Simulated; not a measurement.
## What a change does: single-point calculation on CH₅Br₂InO

System: CH₅Br₂InO.
Method of run 1: RKS PBE-D4/def2-SVPD.

Text and figures count atoms from 1; the logs count them from 0 in places.

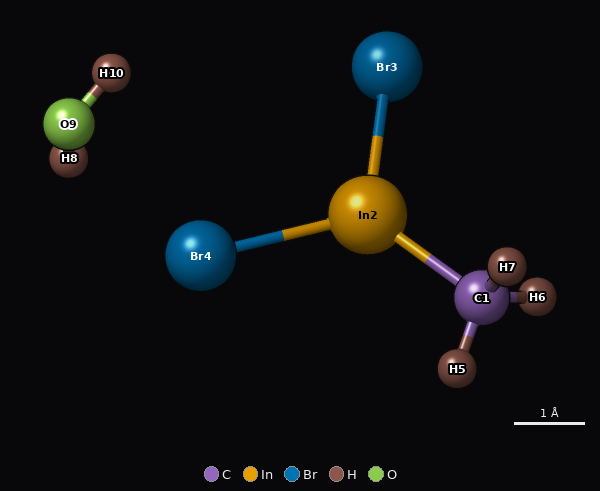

The structure as given in the input (ball-and-stick view, seen at a tilt; atoms are numbered from 1 in the order of the input). Sticks mark near contacts. Bond lengths as drawn: Br–In 2.51 Å, C–H 1.10 to 1.11 Å, C–In 2.16 Å and H–O 0.97 Å.

## The input, run 1
```yaml
crystal:
  periodic: [false, false, false]
  atoms:
    - { symbol: C, position_ang: [0.01502, -2.318985, 0.00167] }
    - { symbol: In, position_ang: [0.000959, -0.158499, -0.004251] }
    - { symbol: Br, position_ang: [2.081613, 1.251849, 0.001291] }
    - { symbol: Br, position_ang: [-2.097591, 1.225635, 0.001291] }
    - { symbol: H, position_ang: [-0.958345, -2.68516, -0.369448] }
    - { symbol: H, position_ang: [0.841937, -2.670824, -0.640693] }
    - { symbol: H, position_ang: [0.178613, -2.659553, 1.040795] }
    - { symbol: H, position_ang: [-3.35, 2.68, 2.74] }
    - { symbol: O, position_ang: [-3.35, 2.68, 3.712107] }
    - { symbol: H, position_ang: [-2.40858, 2.68, 3.95445] }
basis:
  gaussian: { orbitals: def2-SVPD }
hamiltonian:
  xc: pbe
  dispersion: d4
output:
  forces: true
```

Launched with:
```bash
dft run input.yaml --threads 1 --pin off --max-ram 2560MiB --backend cpu --events-out ev --progress --plain --runs-dir out
```

Hardware: 1 thread of Arm Neoverse N1, 98 GiB of memory available, shared host.

## Output (run 1)
```
Engine: dft, aarch64-unknown-linux-gnu
Functional definition: PBE
  parameter kappa = 0.804
  parameter beta = 0.06672455060314922
  exchange = pbe_x(kappa = kappa, mu = beta*pi^2/3)
  correlation = pbe_c(beta = beta)
1905 factors; their error is unknown
mean field evaluation 1: about -148377.3965 eV, gradient 8.0e1 eV
mean field evaluation 2: about -148270.7510 eV, gradient 1.8e2 eV
mean field evaluation 4: about -148390.7031 eV, gradient 1.7e1 eV
mean field evaluation 8: about -148391.6060 eV, gradient 4.4e-1 eV
mean field evaluation 16: about -148391.5407 eV, gradient 1.4e-3 eV
mean field -148391.54066781 eV, -5453.2885361433 hartree, gradient 8.7e-6 eV, S^2 0.000000; 0 other end points of the search recorded, 0 dependent functions left out
the calculation of the forces begins
reference -148391.54073937 eV, -5453.2885387731 hartree; 55, 55 occupied and 142, 142 virtual orbitals, 1905 factors
Total energy: -148391.72917399 eV, -5453.2954636177 hartree
Atom 0 at     0.015020    -2.318985     0.001670 Å, force    -0.014375     0.001429    -0.006998 eV/Å
Atom 1 at     0.000959    -0.158499    -0.004251 Å, force     0.074993    -0.052621     0.010299 eV/Å
Atom 2 at     2.081613     1.251849     0.001291 Å, force    -0.021581     0.001973     0.004575 eV/Å
Atom 3 at    -2.097591     1.225635     0.001291 Å, force    -0.064479     0.060955     0.026441 eV/Å
Atom 4 at    -0.958345    -2.685160    -0.369448 Å, force     0.002011    -0.000480     0.002786 eV/Å
Atom 5 at     0.841937    -2.670824    -0.640693 Å, force    -0.000007     0.007998    -0.000284 eV/Å
Atom 6 at     0.178613    -2.659553     1.040795 Å, force    -0.001585     0.007162     0.000521 eV/Å
Atom 7 at    -3.350000     2.680000     2.740000 Å, force     0.046184    -0.038790    -0.059062 eV/Å
Atom 8 at    -3.350000     2.680000     3.712107 Å, force    -0.015148     0.003756     0.056296 eV/Å
Atom 9 at    -2.408580     2.680000     3.954450 Å, force    -0.006013     0.008617    -0.034574 eV/Å
Dipole moment:     0.352807    -0.778221    -0.285243 e Å
```

For run 2 the input was changed thus:
```diff
-    - { symbol: H, position_ang: [-3.35, 2.68, 2.74] }
-    - { symbol: O, position_ang: [-3.35, 2.68, 3.712107] }
-    - { symbol: H, position_ang: [-2.40858, 2.68, 3.95445] }
+    - { symbol: H, position_ang: [3.35, 2.01, 2.74] }
+    - { symbol: O, position_ang: [3.35, 2.01, 3.712107] }
+    - { symbol: H, position_ang: [4.29142, 2.01, 3.95445] }
```

How does run 2 compare with run 1?

With the same method and basis, run 2 lies 0.46 kcal/mol lower. The largest force goes from 0.093 to 0.131 eV/Å.

## Output (run 2)
```
Engine: dft, aarch64-unknown-linux-gnu
Functional definition: PBE
  parameter kappa = 0.804
  parameter beta = 0.06672455060314922
  exchange = pbe_x(kappa = kappa, mu = beta*pi^2/3)
  correlation = pbe_c(beta = beta)
1905 factors; their error is unknown
mean field evaluation 1: about -148377.4376 eV, gradient 8.0e1 eV
mean field evaluation 2: about -148273.0868 eV, gradient 1.7e2 eV
mean field evaluation 4: about -148390.7194 eV, gradient 1.7e1 eV
mean field evaluation 8: about -148391.6260 eV, gradient 4.7e-1 eV
mean field evaluation 16: about -148391.5580 eV, gradient 1.1e-3 eV
mean field -148391.55796572 eV, -5453.2891718295 hartree, gradient 5.5e-5 eV, S^2 0.000000; 0 other end points of the search recorded, 0 dependent functions left out
the calculation of the forces begins
reference -148391.55803573 eV, -5453.2891744025 hartree; 55, 55 occupied and 142, 142 virtual orbitals, 1905 factors
Total energy: -148391.74914320 eV, -5453.2961974724 hartree
Atom 0 at     0.015020    -2.318985     0.001670 Å, force     0.017442     0.000038    -0.010449 eV/Å
Atom 1 at     0.000959    -0.158499    -0.004251 Å, force    -0.109121    -0.043708     0.057597 eV/Å
Atom 2 at     2.081613     1.251849     0.001291 Å, force     0.104922     0.070782     0.009623 eV/Å
Atom 3 at    -2.097591     1.225635     0.001291 Å, force     0.034656    -0.008217    -0.010335 eV/Å
Atom 4 at    -0.958345    -2.685160    -0.369448 Å, force     0.001225     0.009673    -0.001138 eV/Å
Atom 5 at     0.841937    -2.670824    -0.640693 Å, force    -0.001579    -0.004038     0.001665 eV/Å
Atom 6 at     0.178613    -2.659553     1.040795 Å, force     0.002563     0.010066     0.001068 eV/Å
Atom 7 at     3.350000     2.010000     2.740000 Å, force    -0.064825    -0.031636    -0.104809 eV/Å
Atom 8 at     3.350000     2.010000     3.712107 Å, force     0.022734    -0.009651     0.061473 eV/Å
Atom 9 at     4.291420     2.010000     3.954450 Å, force    -0.008016     0.006691    -0.004694 eV/Å
Dipole moment:     0.228379    -0.760246    -0.270918 e Å
```

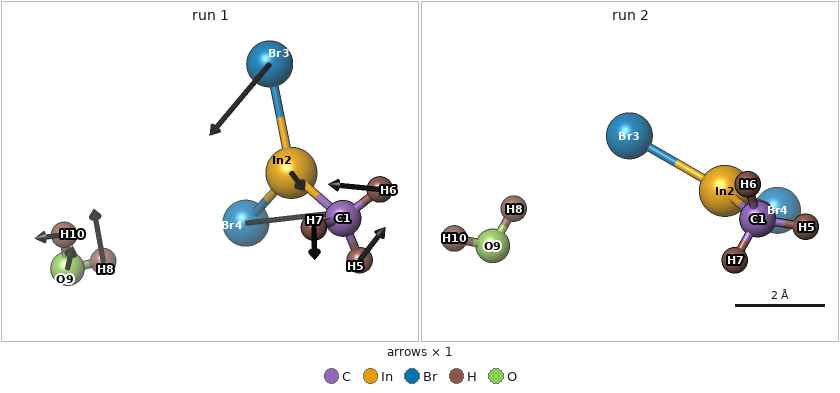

The two input geometries at one scale (ball-and-stick view, seen at a tilt). The black arrows on the first give the shifts of the atoms after the best rigid fit, at true length. The largest move after the best rigid fit is that of Br4, 2.62 Å. By element the largest moves are Br 2.62 Å, H 1.59 Å, O 0.69 Å, In 0.67 Å, C 0.12 Å.

## The two runs side by side

```csv
quantity,run 1,run 2
outcome,converged,converged
total energy (hartree),−5453.295464,−5453.296197
largest force (eV/Å),0.093,0.131
basis functions,197,197
wall time (shared host),19 s,19 s
```
